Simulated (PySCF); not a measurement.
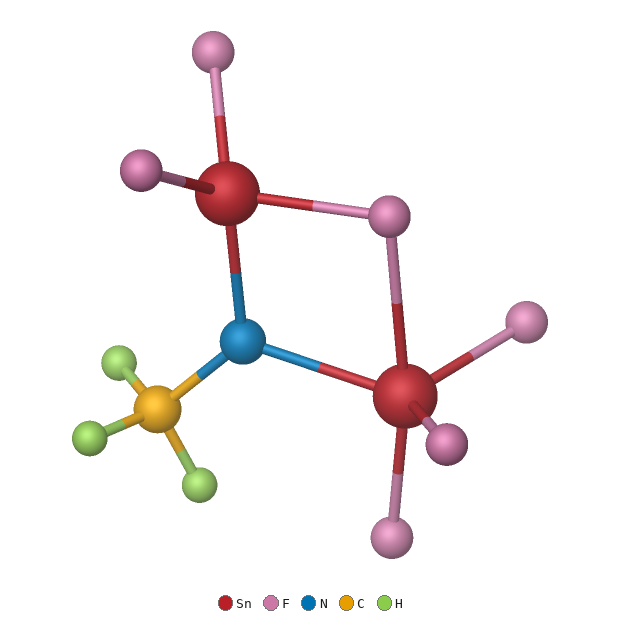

The computed structure is the end point of a PBE0-D3(BJ)/def2-SVP optimisation. No frequency run is at hand to confirm it as a minimum. Method: CAM-B3LYP/def2-SVPD, gas phase, core potentials on Sn (PySCF 2.14.0). Excitations: vertical, linear response.

Q: What is the HOMO–LUMO gap?

A: 7.19 eV.

Q: Give the lowest vertical singlet excitation at this level.

A: 3.64 eV.

Q: What is the HOMO energy (Kohn–Sham orbital)?

A: −10.34 eV.

Q: Give the brightest of the 10 lowest singlets at this level.

A: 5.75 eV.

Run time: the TDDFT CAM-B3LYP/def2-SVPD run behind this (13 atoms in its input) took 3.8 min on one thread of Arm Neoverse V2, with a peak memory of 1.8 GiB. The host was shared, so the time is rough.
